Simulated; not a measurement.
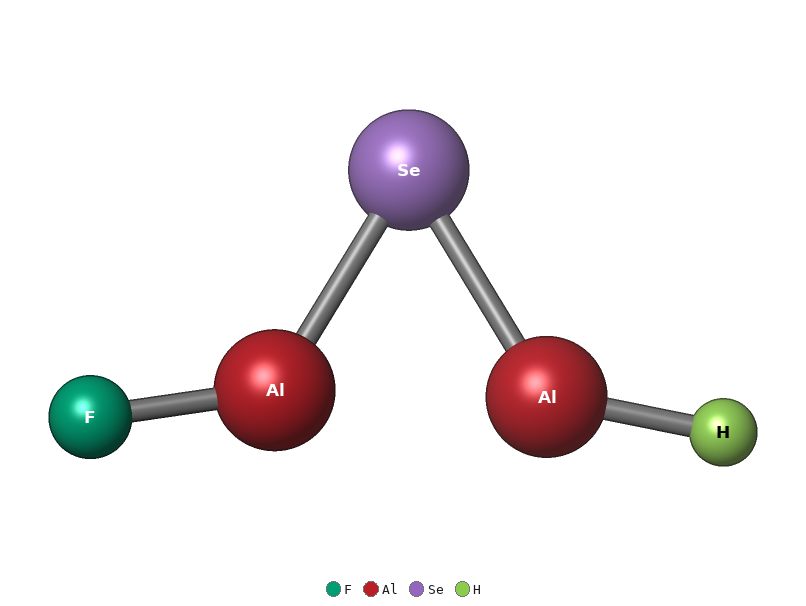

Starting geometry of the run.

Input:

```yaml
crystal:
  periodic: [false, false, false]
  atoms:
    - {symbol: F, position_ang: [-1.312107, -2.187915, 1.294243]}
    - {symbol: Al, position_ang: [-0.513486, -0.944339, 0.573429]}
    - {symbol: Al, position_ang: [0.954405, 0.774237, -0.211011]}
    - {symbol: Se, position_ang: [-1.180813, 0.472971, -1.165779]}
    - {symbol: H, position_ang: [2.101802, 1.811445, -0.532281]}
basis:
  gaussian: {orbitals: def2-SVP}
hamiltonian: {xc: {name: BLYP}}
md: {timestep: 2 fs, n_steps: 20, ensemble: nve, temperature: 500, initial_velocities: maxwell_boltzmann, seed: 119}
```

It was started with:

```sh
dft run in.yaml --threads 2 --pin off --events-out ev --progress --plain --max-ram 4352MiB
```

What the program printed (its end):

```
mean field -81266.20172616 eV, -2986.4778292265 hartree, gradient 8.2e-6 eV, S^2 0.000000; 1 other end points of the search recorded, 0 dependent functions left out
the calculation of the forces begins
reference -81266.20205143 eV, -2986.4778411797 hartree; 35, 35 occupied and 52, 52 virtual orbitals, 938 factors
md step    20: t =    40.00 fs  T =   204.9 K  F+E_penalty+E_count = -81266.20172616 eV  E_kin = 0.079451 eV  conserved = -81266.12227474 eV  (28 SCF iters)
Total energy: -81266.20205143 eV, -2986.4778411797 hartree
Atom 0 at    -1.296309    -2.184678     1.281916 Å, force    -0.021463    -0.240934     0.233106 eV/Å
Atom 1 at    -0.540336    -0.900125     0.535023 Å, force     0.331598     0.253021    -0.036111 eV/Å
Atom 2 at     1.138655     0.794218    -0.119499 Å, force    -0.745051    -0.266818    -0.309691 eV/Å
Atom 3 at    -1.240655     0.449949    -1.179904 Å, force     0.706161     0.419309     0.013931 eV/Å
Atom 4 at     2.279079     1.835707    -0.614882 Å, force    -0.271244    -0.164578     0.098765 eV/Å
Dipole moment:     0.441886     0.175351     0.130033 e Å
```

The run converged.

Time and hardware: the run behind this (5 atoms in its input) needed 29 s of wall time on 2 threads of Arm Neoverse V1. The host was shared with other jobs. The program was a development build.
